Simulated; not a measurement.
# TiO₂: electron bands

A single layer of TiO₂ with a hexagonal cell, 1.9 Å from its lowest to its highest nuclei; a = 2.958 Å in the plane. The plot shows bands computed with PBEsol (a plane-wave cutoff of 420 eV and 9 × 9 × 1 k-points). Dots are the computed points. Zero is the top of the valence band.

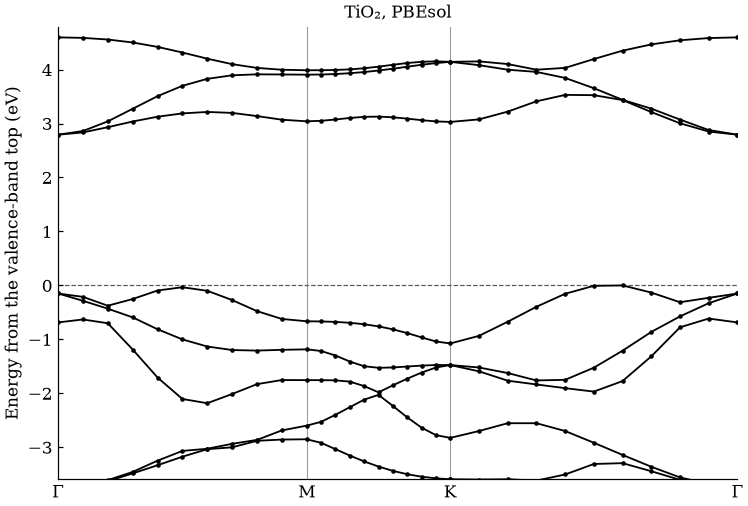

On the lines shown, the highest filled state is between Γ and K (about 40 % of the way from Γ), the lowest empty one at Γ. That makes an indirect gap of 2.79 eV. Vertical transitions start at 2.94 eV, at Γ. Gaps from PBEsol tend to fall short of measured ones, often by a third or more.

| point | highest filled (eV) | lowest empty (eV) | difference (eV) |
| --- | --- | --- | --- |
| Γ | −0.15 | 2.79 | 2.94 |
| M | −0.66 | 3.04 | 3.71 |
| K | −1.08 | 3.03 | 4.11 |

Run time: 2.7 s on 8 threads of Arm Neoverse V2, shared host (SCF and bands, PBEsol, TiO2, 3 atoms, k-mesh 9×9×1, cutoff 420 eV).
